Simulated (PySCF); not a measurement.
# C4H12O2Si2 (SMILES [SiH3]O[C@H]1COCC[SiH2]1): what the fields show

The calculation's input:

```
{"job": {"kind": "nmr", "xc": "PBE0", "basis": "pcSseg-1"}, "charge": 0, "multiplicity": 1}
Si     2.592716    -0.922244     0.986482
O      1.303510    -0.503608     0.018493
C      0.042209    -0.084971     0.499892
C     -0.581706     0.832544    -0.558184
O     -1.821567     1.346029    -0.161996
C     -2.892007     0.437793    -0.223508
C     -2.844095    -0.625714     0.874789
Si    -1.178515    -1.516062     0.829927
H      2.888770     0.175351     1.960564
H      3.749132    -1.140245     0.077470
H      2.308636    -2.172442     1.758556
H      0.144177     0.519999     1.424832
H      0.091685     1.686660    -0.732587
H     -0.661807     0.277545    -1.516089
H     -3.806884     1.043926    -0.134588
H     -2.918573    -0.048194    -1.221050
H     -3.682135    -1.333020     0.762015
H     -2.962412    -0.139193     1.857843
H     -0.878509    -2.262913     2.090093
H     -1.111664    -2.462778    -0.326882
```

Command:

```sh
OMP_NUM_THREADS=1 python probes_run.py task.json out
```

Geometry: PBE0-D3(BJ)/def2-SVP.

All numbers below come from PySCF 2.14.0, PBE0/pcSseg-1, SCF density, gas phase, non-relativistic.

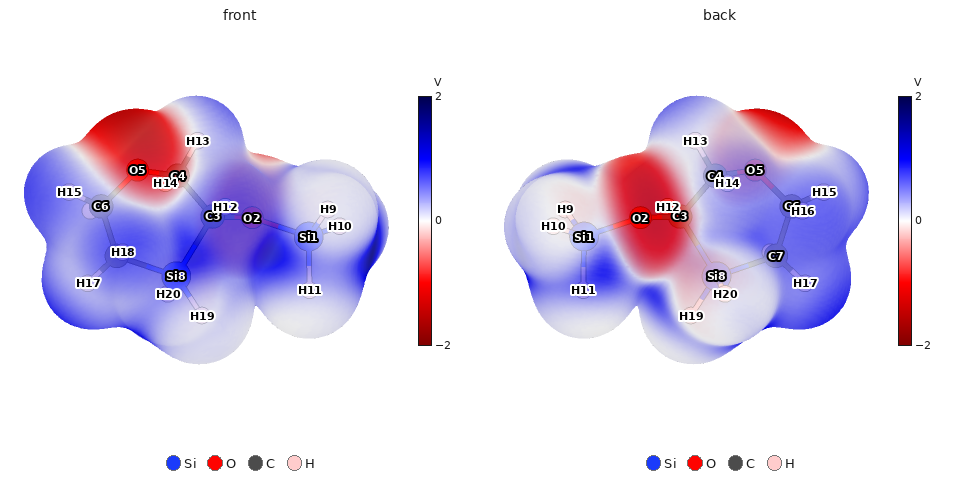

Figure 1. The electrostatic potential painted on the density surface at 0.002 e/bohr³, seen from the front and from behind; red is negative and blue positive.

**Describe the electrostatic potential map.**

The most negative region (about −1.4 V) lies over O5, the most positive (about +1.4 V) over Si1. O5 is a likely acceptor of a hydrogen bond.

**How polar is the molecule by this calculation?**

Its dipole moment is 1.19 D.

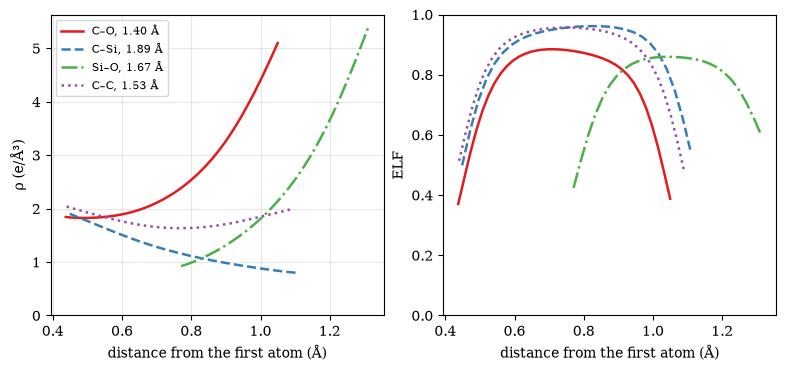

Figure 2. Electron density and ELF along straight lines between neighbouring atoms. The curves leave out the atomic cores.

**What can be read from the curves?**

C–O (1.40 Å): ρ at the midpoint is about 2.1 e/Å³, with its minimum of 1.8 e/Å³ about 0.5 Å from C; the ELF peaks at about 0.90 between the atoms; a shared but strongly polarised pair.
C–Si (1.89 Å): ρ at the midpoint is about 0.93 e/Å³; the ELF peaks at about 0.95 between the atoms (a covalent bond).
Si–O (1.67 Å): the density is about 1.1 e/Å³ at the midpoint; the ELF peaks at about 0.85 between the atoms (a polar covalent bond).
C–C (1.53 Å): ρ is about 1.6 e/Å³ halfway; the ELF peaks at about 0.95 between the atoms: localised, covalent bonding.

The PBE0/pcSseg-1 NMR shielding run behind this (20 atoms in its input) took 91 s of wall time on one thread of Arm Neoverse N1, with a peak memory of 0.98 GiB. The host was shared with other jobs, which can slow a run.
